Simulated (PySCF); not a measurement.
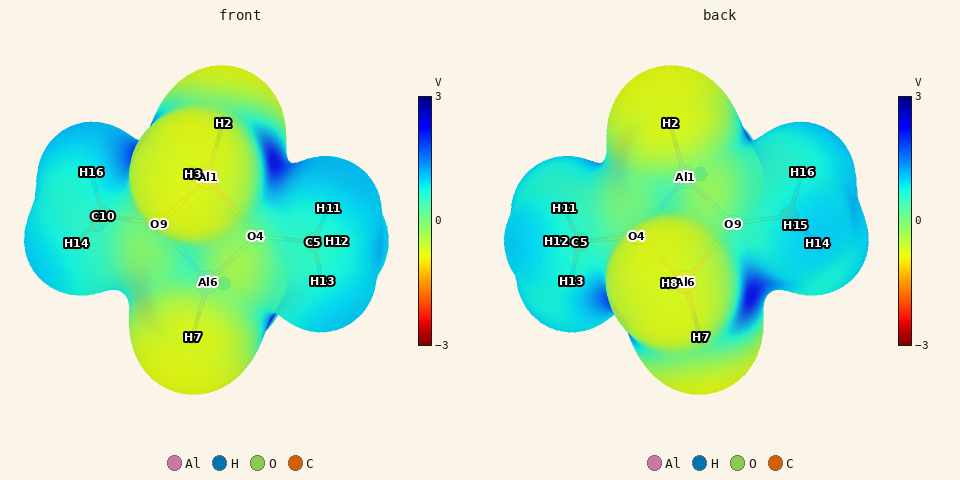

C2H10Al2O2 ((H2Al-mu-OMe)2). The molecular electrostatic potential painted on the density surface at 0.002 e/bohr³, seen from the front and from behind; the colour scale runs from red (negative) to blue (positive).

Geometry: PBE0-D3(BJ)/def2-SVP.

Level of theory: PBE0/pcSseg-1 Al:pcSseg-2, SCF density, gas phase, non-relativistic (PySCF 2.14.0).

```yaml
atoms:
  - { symbol: Al, position_ang: [-0.4267, 1.2362, 0.5798] }
  - { symbol: H, position_ang: [-1.9784, 1.3959, 0.8984] }
  - { symbol: H, position_ang: [0.5987, 2.4107, 0.8979] }
  - { symbol: O, position_ang: [-0.1271, 0.4745, -1.0935] }
  - { symbol: C, position_ang: [-0.4311, 0.9534, -2.3843] }
  - { symbol: Al, position_ang: [0.4955, -1.2036, -0.5707] }
  - { symbol: H, position_ang: [2.0400, -1.4001, -0.8974] }
  - { symbol: H, position_ang: [-0.5690, -2.3477, -0.8770] }
  - { symbol: O, position_ang: [0.2175, -0.4327, 1.1037] }
  - { symbol: C, position_ang: [0.3899, -0.9846, 2.3893] }
  - { symbol: H, position_ang: [-0.7590, 2.0026, -2.3334] }
  - { symbol: H, position_ang: [-1.2402, 0.3588, -2.8387] }
  - { symbol: H, position_ang: [0.4587, 0.9033, -3.0318] }
  - { symbol: H, position_ang: [1.4597, -1.0453, 2.6462] }
  - { symbol: H, position_ang: [-0.0476, -1.9946, 2.4355] }
  - { symbol: H, position_ang: [-0.1152, -0.3608, 3.1425] }
```

Where is the surface potential most negative and most positive?

Answer. The most negative region (about −0.8 V, or −18 kcal/mol for a unit charge) lies over H2, H3, H7 and H8, the most positive (about +2.2 V, or +51 kcal/mol for a unit charge) over Al1 and Al6.

Cost: the PBE0/pcSseg-1 Al:pcSseg-2 NMR shielding run behind this (16 atoms in its input) took 33 s of wall time on one thread of Arm Neoverse V2, with a peak memory of 1.3 GiB. The host was shared, so the time is rough.
